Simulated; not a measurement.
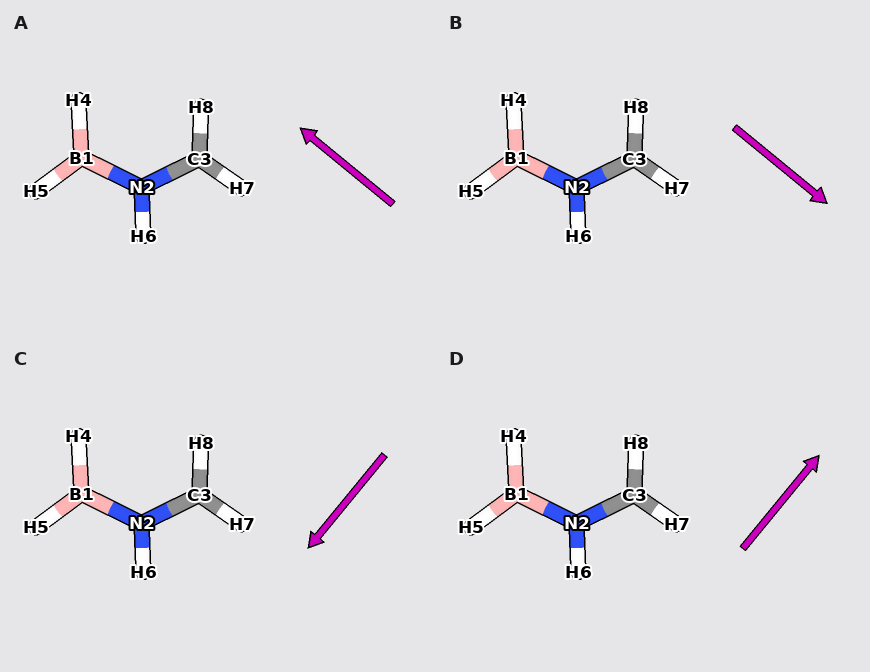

The same molecule four times, each with an arrow. State: neutral, doublet. The computed structure is the end point of a PBE0-D4/def2-TZVP optimisation. No frequency run is at hand to confirm it as a minimum. Method: UKS PBE0-D4/def2-TZVP.

> Which arrow points along the dipole moment, from the negative to the positive end?

B. The dipole moment is 1.88 D; it points from the side of H4 to the side of H7 (the outermost atoms at the two ends).

The PBE0-D4/def2-TZVP relaxation behind this (8 atoms in its input) took 17 s (wall time) on 2 threads of Arm Neoverse V1. The host was shared with other jobs. The program was a development build.
